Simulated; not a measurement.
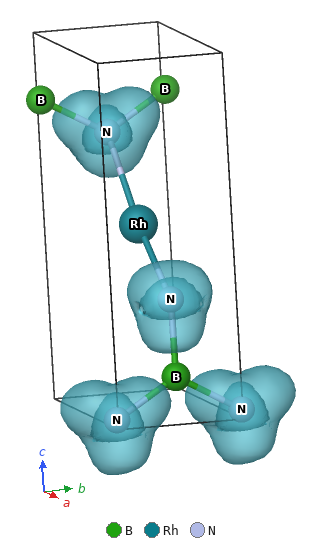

Figure 1: B2RhN3. Isosurface of the electron localisation function at 0.7 (cyan), seen slightly off an axis. Only the valence region is drawn (cores and ρ < 0.01 e/Å³ removed). Sticks mark near contacts.

Space group Pm (the run itself found P1); a cell that goes back to a database of computed crystals (as listed there, or changed since), not necessarily the ambient phase; started from the Ca2CuO3-71 prototype, which need not be the ambient phase; changed on purpose from its base cell (shaken); computed without spin polarisation.

Method: DFT, PBEsol, plane waves, PAW.

Core electrons are frozen (PAW), and the valence fields are smoothed inside the atomic spheres.

Input file:

```
crystal:
  lattice:
    - [-1.1904553845, 3.5705263611, 4.1234734264]
    - [1.2109542056, -3.5573740831, 4.1181420599]
    - [1.1656100522, 3.5490157526, -4.1122653652]
  atoms:
    - { symbol: B, position: [0.873748809, 0.3751441597, 0.4855552736] }
    - { symbol: B, position: [0.125979059, 0.6238329363, 0.5337513528] }
    - { symbol: Rh, position: [0.4972355975, -0.0031803893, 0.485809177] }
    - { symbol: "N", position: [-0.0230595666, 0.0251640817, 0.0030040608] }
    - { symbol: "N", position: [0.2752024319, 0.7873501959, 0.4924373311] }
    - { symbol: "N", position: [0.7152827558, 0.2209542621, 0.4861531511] }
kpoints:
  mp_grid: { grid: [8, 8, 8] }
hamiltonian:
  xc: pbesol
scf:
  occupations: { method: fermi_dirac, width: 0.05 }
relax:
  f_tol: 0.01
  cell: {}
  max_steps: 120
output:
  write_density: true
  write_potential: true
  elf: true
  volumetric_format: npy
```

Command:

```sh
dft run input.yaml --threads 2 --pin off --max-ram 2211MiB --backend cpu --events-out ev --progress --plain --runs-dir out
```

Below, planes, directions and counts refer to the conventional cell (a = 3.11 Å, b = 2.54 Å, c = 6.90 Å, α = 90.00°, β = 98.54°, γ = 89.99°).

The fields are those of the run's last geometry, not of the input's.

**Describe the localisation domains.**

At this value the surface marks out three regions on N in which the atom's valence shell and bonds are merged, counted in one cell of 6 atoms. Any copies at cell faces, edges or corners count once. Profiles from the grid: B–N (1.45 Å): the ELF peaks at about 0.95 between the atoms, as expected for a polar covalent bond. Rh–N (1.93 Å): the ELF peaks at about 0.85 in the valence shell of N, 0.6 Å from its nucleus, and is about 0.25 at the midpoint.

The PBEsol relaxation behind this (6 atoms in its input) took 23 min (wall time) on 2 threads of Arm Neoverse V1, with a peak memory of 0.74 GiB. The host was shared with other jobs. The program was a development build.
